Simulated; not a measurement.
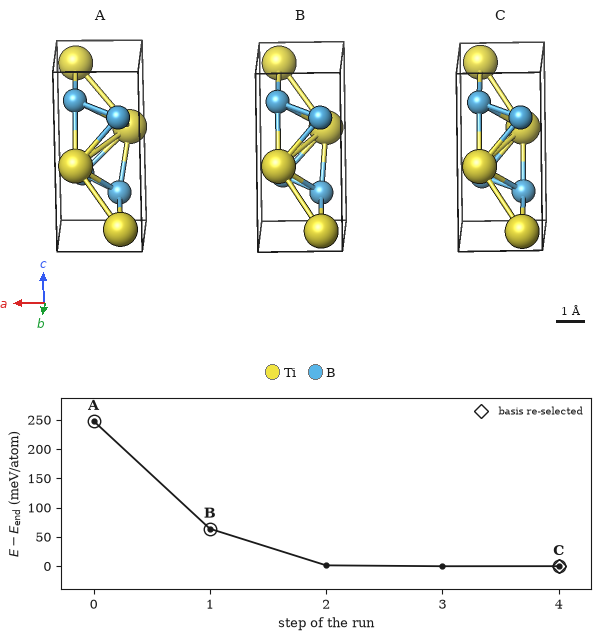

Frames of a relaxation of a crystal of TiB (a generated structure, set up in P1) (coarse preliminary run), marked on the history of the run. The picture is a ball-and-stick view of the cell of the calculation, seen from a free direction.

These are results of DFT PBE, scalar-relativistic, plane waves, PAW, not measurements.

Input
```yaml
crystal:
  lattice:
    - [-0.0402314056, 0.0093040164, -3.0963964367]
    - [-1.5974741975, -4.2536749858, -0.0087048591]
    - [-4.9507355184, 4.3149328841, -0.0778390433]
  atoms:
    - { symbol: Ti, position: [0.155246156, 0.2384017714, 0.5622092713] }
    - { symbol: Ti, position: [0.2627741329, 0.7604648569, 0.0818324302] }
    - { symbol: Ti, position: [0.7727408844, 0.2182899717, 0.9135859636] }
    - { symbol: Ti, position: [0.7756546059, 0.7000259683, 0.4243016438] }
    - { symbol: B, position: [0.2545571627, 0.8539240399, 0.72102873] }
    - { symbol: B, position: [0.2878628111, 0.3399997371, 0.2143806219] }
    - { symbol: B, position: [0.7671134578, 0.6670188732, 0.7827033413] }
    - { symbol: B, position: [0.7240507892, 0.2218747815, 0.2999579979] }
basis:
  ecutwfc: 420
kpoints:
  mp_grid: { grid: [8, 6, 4] }
hamiltonian:
  xc: pbe
scf:
  occupations: { method: gaussian, width: 0.2 }
  lower_state_search: "off"
output:
  forces: true
  stress: true
  eigenvalues: true
relax:
  adjacent_minimum: "off"
  f_tol: 0.025
  max_steps: 60
  cell: { stress_tol: 0.25 }
```

Command:
```bash
dft run input.yaml --threads 1 --pin off --max-ram 3072MiB --backend cpu --events-out ev --progress --plain --runs-dir out
```

Q: What happens along the run?

A: After 3 accepted moves (4 points after the start) the energy has fallen by 248 meV per atom. Largest force component: 3.3 eV/Å at the start, 0.019 eV/Å at the end. Pressure: 2.33 GPa at the start and 0.05 GPa at the end. The SCF was repeated once at an unchanged geometry on a basis and grid sized afresh for the cell, which shifted the energy by 0.1 meV per atom at most. Ti1 moves most relative to the cell: 0.35 Å roughly along [2 1 0]. By element the largest moves are Ti 0.35 Å, B 0.27 Å. The drawn cell changes as follows: a 3.097 → 3.055 Å (−1.3 %), b 4.544 → 4.550 Å (+0.1 %), c 6.568 → 6.500 Å (−1.0 %), α 110.5° → 109.6°, β 88.6° → 90.0°, γ 89.8° → 90.0°; the volume changes by −1.6 %. Among the contacts that change: Ti1–B7 2.768 → 2.357 Å, Ti4–B8 2.044 → 2.372 Å, Ti1–Ti4 3.192 → 2.878 Å, Ti1–Ti4 (another image) 2.590 → 2.877 Å. The space group (tolerance 0.01 Å) goes from P1 (No. 1) to Cmcm (No. 63). The run took 3.1 min on 1 thread of Intel(R) Xeon(R) Platinum 8259CL CPU @ 2.50GHz (Skylake/Cascade Lake), with other jobs on the host, peak memory 0.58 GiB. From step 0 to 1: Ti1 moves most (0.20 Å), volume −1.3 %, energy −184 meV per atom. From step 1 to 4: B8 moves most (0.17 Å), volume −0.4 %, energy −64.0 meV per atom.
